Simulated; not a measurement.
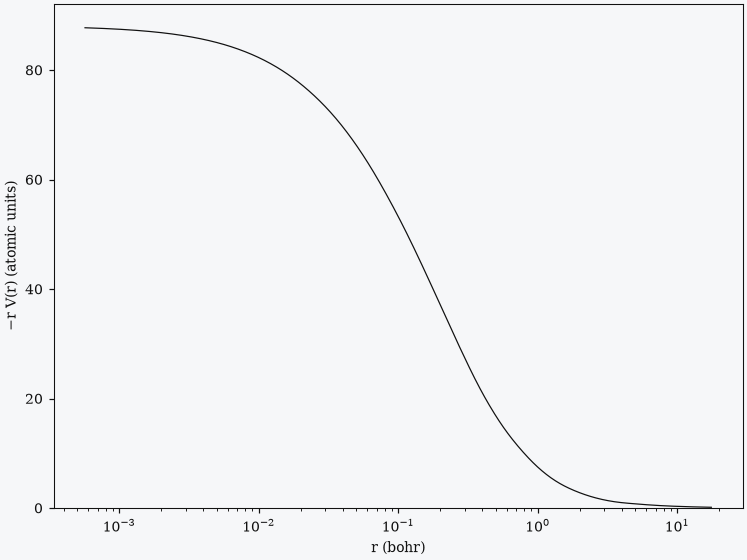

System: a free Ra atom, configuration [Rn] 7s2. Computed with the in-house radial solver: scalar-relativistic Kohn-Sham, exchange-only B88, spin-polarised, spherical densities, finite nucleus.

The plot shows the screened charge −r V(r) of the Kohn-Sham potential.

Describe it and give its main numbers.

Close to the nucleus it reaches 87.7, near the nuclear charge 88; inside the finite nucleus, left of the plot, it would fall to zero. It falls through 44, midway between the nuclear and the ionic charge, at r = 0.15 bohr, and stands at 0.13 at the end of the plot (r = 18 bohr); the net charge is 0. The exact potential would level off one unit above the net charge.

Run time: the run behind this took 0.35 s of wall time on one thread (processor not recorded).
